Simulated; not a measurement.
A series of calculations on BPNH₇

## 1. Relaxation

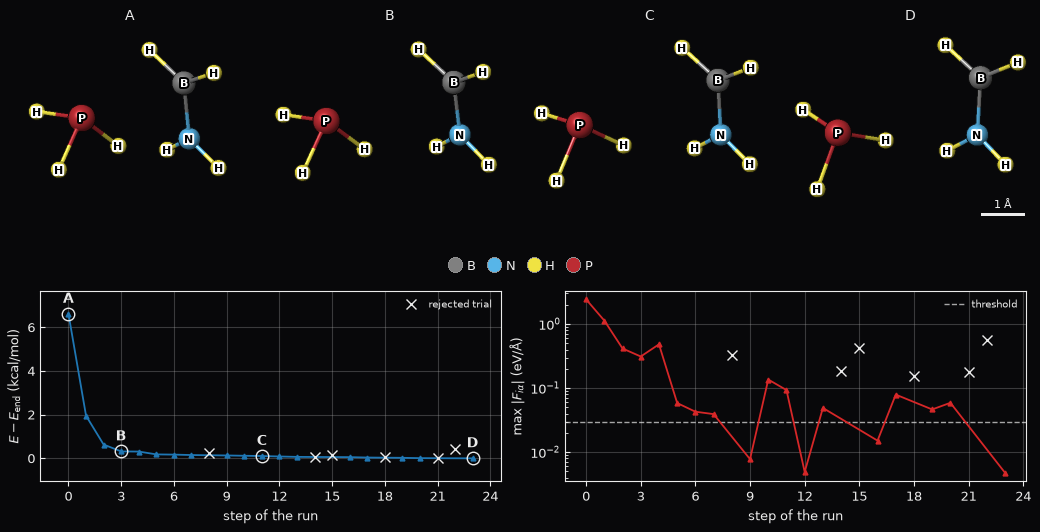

Frames of a relaxation of BPNH7, marked on the history of the run. A ball-and-stick model, seen at a tilt.

The run was meant to prepare an end point of a later path (reaction) calculation, from a guessed geometry; whether the relaxed structure still is that end point isn't judged here.

Theory: RKS PBE0/6-31G*.

Input file:
```yaml
crystal:
  periodic: [false, false, false]
  atoms:
    - { symbol: B, position_ang: [0.116904, -0.283134, 0.239282] }
    - { symbol: "N", position_ang: [0.073673, -0.649468, 1.657133] }
    - { symbol: H, position_ang: [-0.778409, -0.890366, 2.139235] }
    - { symbol: H, position_ang: [0.905853, -0.775577, 2.212369] }
    - { symbol: H, position_ang: [1.184793, -0.078151, -0.258253] }
    - { symbol: H, position_ang: [-0.919512, -0.204649, -0.355769] }
    - { symbol: P, position_ang: [-0.409683, 2.75134, 0.715993] }
    - { symbol: H, position_ang: [-1.824134, 2.704068, 0.861187] }
    - { symbol: H, position_ang: [-0.242478, 3.68025, 1.785078] }
    - { symbol: H, position_ang: [-0.197707, 1.603987, 1.530344] }
basis:
  gaussian: { orbitals: "6-31G*" }
hamiltonian:
  xc: pbe0
relax:
  f_tol: 0.03
  max_steps: 50
```

Command:
```bash
dft run input.yaml --threads 1 --pin off --max-ram 2048MiB --backend cpu --events-out ev --progress --plain --runs-dir out
```

Q: What happens along the run?

A: The largest move after the best rigid fit is that of H5, 0.81 Å. Largest moves by element: H 0.81 Å, P 0.80 Å, B 0.53 Å, N 0.21 Å. Some distances before and after: B1–N2 1.465 → 1.391 Å. The energy falls by 6.62 kcal/mol in 17 accepted moves (23 points after the start). Largest force component: 2.4 eV/Å at the start, 0.0048 eV/Å at the end. The line search rejected the trial steps at points 8, 14, 15, 18, 21, 22 of the run, counted from 0. The forces were under the threshold at step 9 (counted from 0), but the run went on from there. The run took 29 s on 1 thread of Intel(R) Xeon(R) 6975P-C (Granite Rapids) (shared host), peak memory 0.14 GiB. From step 0 to 3: P and H atoms move most (0.45 Å), energy −6.30 kcal/mol. From step 3 to 11: H atoms move most (0.26 Å), energy −0.21 kcal/mol. From step 11 to 23: H9 moves most (0.40 Å), energy −0.11 kcal/mol.

Limits of the set-up: the start holds two separate molecules, 2.3 Å apart at their closest, whose relative position is a soft coordinate and is computed without a dispersion correction.

## 2. Relaxation

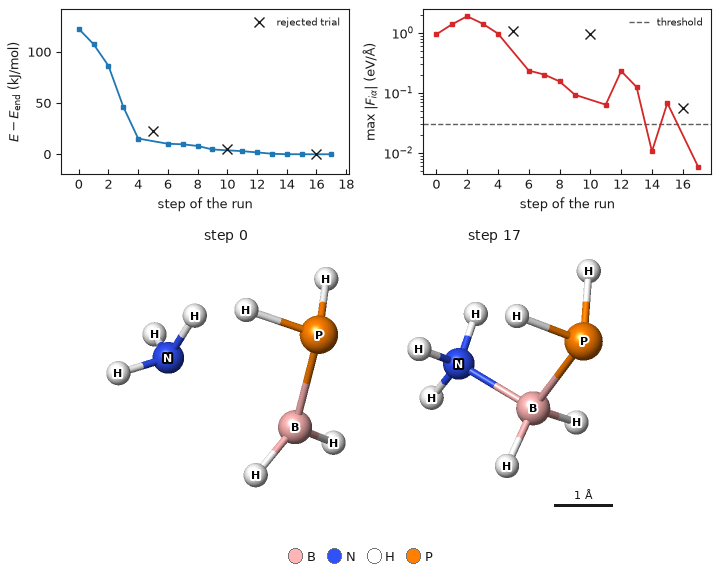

First and last geometry of a relaxation of BPNH7, with the history of the run. Style: ball-and-stick. Shown from a free direction.

The run was meant to prepare an end point of a later path (reaction) calculation, from a guessed geometry; whether the relaxed structure still is that end point isn't judged here.

Theory: RKS PBE0/6-31G* in the program.

Input
```yaml
crystal:
  periodic: [false, false, false]
  atoms:
    - { symbol: B, position_ang: [-0.047204, 0.560832, -0.361899] }
    - { symbol: "N", position_ang: [-0.150459, -0.141856, 2.277596] }
    - { symbol: H, position_ang: [-0.819072, -0.598591, 2.892871] }
    - { symbol: H, position_ang: [0.775711, -0.236668, 2.683938] }
    - { symbol: H, position_ang: [1.089936, 0.204325, -0.447548] }
    - { symbol: H, position_ang: [-0.932161, -0.08775, -0.837042] }
    - { symbol: P, position_ang: [-0.413311, 2.373354, 0.086748] }
    - { symbol: H, position_ang: [-1.644446, 2.28854, 0.783439] }
    - { symbol: H, position_ang: [0.423583, 2.627279, 1.202886] }
    - { symbol: H, position_ang: [-0.373277, 0.868834, 2.245611] }
basis:
  gaussian: { orbitals: "6-31G*" }
hamiltonian:
  xc: pbe0
relax:
  f_tol: 0.03
  max_steps: 50
```

Launched with:
```bash
dft run input.yaml --threads 1 --pin off --max-ram 2048MiB --backend cpu --events-out ev --progress --plain --runs-dir out
```

### What do the curves and the structures tell?

It converged. The atom that moves furthest after the best rigid fit is H3 (1.17 Å). Largest moves by element: H 1.17 Å, B 0.67 Å, N 0.43 Å, P 0.16 Å. Near-neighbour distances that change, for instance: B1–N2 2.733 → 1.639 Å, B1–P7 1.903 → 1.963 Å, N2–H10 1.035 → 1.019 Å, B1–H5 1.195 → 1.211 Å. New bonds form, among them: B1–N2 (2.73 → 1.64 Å). Among the angles between lasting bonds that change: H5–B1–P7 119.0° → 111.0°, H5–B1–H6 120.9° → 113.1°, H6–B1–P7 117.9° → 111.1°. After 14 accepted moves (17 points after the start) the energy has fallen by 122.5 kJ/mol. Largest force component: 0.94 eV/Å at the start, 0.0058 eV/Å at the end. The line search rejected the trial steps at points 5, 10, 16 of the run, counted from 0. The forces were under the threshold at step 14 (counted from 0), but the run went on from there.

| step | E − E(0), kJ/mol | largest force component, eV/Å | note |
| --- | --- | --- | --- |
| 0 | 0.00 | 0.9416 |  |
| 1 | -15.01 | 1.3770 |  |
| 2 | -36.09 | 1.8868 |  |
| 3 | -76.14 | 1.4244 |  |
| 4 | -107.17 | 0.9711 |  |
| 5 | -99.93 | 1.0593 | rejected |
| 6 | -112.29 | 0.2347 |  |
| 7 | -112.78 | 0.2018 |  |
| 8 | -114.44 | 0.1550 |  |
| 9 | -117.84 | 0.0927 |  |
| 10 | -117.58 | 0.9451 | rejected |
| 11 | -119.49 | 0.0635 |  |
| 12 | -120.71 | 0.2303 |  |
| 13 | -122.02 | 0.1250 |  |
| 14 | -122.49 | 0.0106 |  |
| 15 | -122.51 | 0.0675 |  |
| 16 | -122.50 | 0.0566 | rejected |
| 17 | -122.53 | 0.0058 |  |

## 3. Path

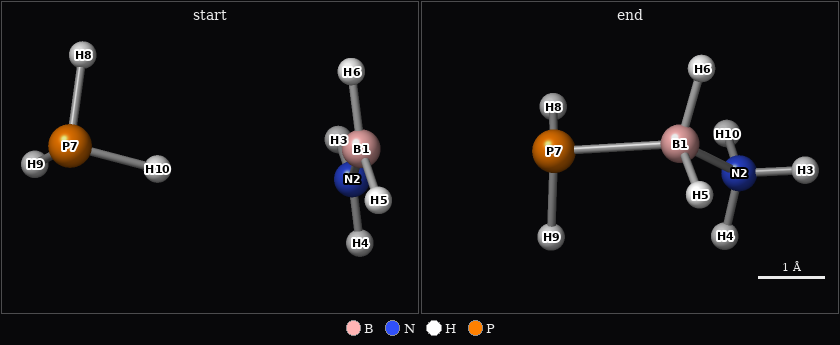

The two relaxed end points of a path for BPNH7, made up at the start of BNH$_{4}$ and PH$_{3}$. A ball-and-stick model, seen from a free direction.

These are results of RKS PBE0/6-31G* in the program, not measurements.

Settings: 5 movable images; climbing image; force threshold 0.05 eV/Å; iteration limit 60.

Start:
```xyz
10

B     0.1802   -0.8086    0.1928
N     0.1694   -0.8130    1.5833
H    -0.6768   -0.7568    2.1306
H     1.0052   -0.8940    2.1433
H     1.2304   -0.8917   -0.3801
H    -0.8627   -0.7176   -0.3932
P    -0.4754    3.5072    0.9451
H    -1.8409    3.1778    0.7244
H    -0.6995    3.8829    2.2987
H    -0.1207    2.1722    1.2816
```

End:
```xyz
10

B    -0.0314    0.5144    0.2597
N    -0.2377   -0.0764    1.7741
H    -0.1166   -1.0896    1.8029
H     0.4324    0.3400    2.4197
H     1.0974    0.2107   -0.0554
H    -0.8758   -0.0278   -0.4177
P    -0.2639    2.4632    0.2506
H    -1.4802    2.5687    0.9987
H     0.5559    2.8152    1.3705
H    -1.1707    0.1400    2.1235
```

### Predict the minimum-energy path and its barrier.

Forward barrier 38.1 kcal/mol, backward barrier 41.5 kcal/mol, with image 3 at the top; the reaction energy is −3.4 kcal/mol. Breaking: P7–H10 (1.42 → 1.69 at the top → 3.12 Å). Forming: B1–P7 (4.43 → 2.21 at the top → 1.96 Å), N2–H10 (3.01 → 1.42 at the top → 1.02 Å). The band converged in 23 iterations. The largest component of the band force went from 16 to 0.048 eV/Å. The climbing image converged on the top of the path. Its vibrational analysis gives one imaginary mode (1313i cm⁻¹), as a transition state must have.

Energies of the converged images:

```json
{"image": "0", "path (Å)": "0.00", "E (kcal/mol)": "0.0"}
{"image": "1", "path (Å)": "1.33", "E (kcal/mol)": "0.2"}
{"image": "2", "path (Å)": "2.66", "E (kcal/mol)": "3.6"}
{"image": "3", "path (Å)": "3.98", "E (kcal/mol)": "38.1"}
{"image": "4", "path (Å)": "4.82", "E (kcal/mol)": "3.0"}
{"image": "5", "path (Å)": "5.65", "E (kcal/mol)": "-2.2"}
{"image": "6", "path (Å)": "6.48", "E (kcal/mol)": "-3.4"}
```

The geometry at the top of the path:

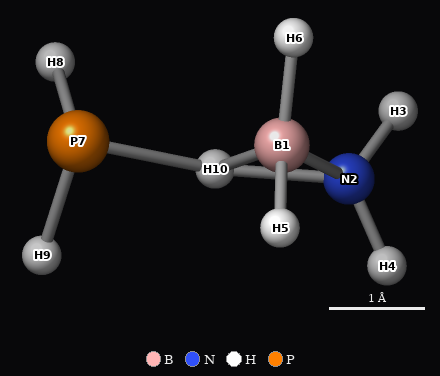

Limits of the set-up: the start holds two separate molecules, 3.0 Å apart at their closest, whose relative position is a soft coordinate and is computed without a dispersion correction.

Cost: 2.4 min on 1 thread of Intel(R) Xeon(R) 6975P-C (Granite Rapids) (shared host), peak memory 0.14 GiB.
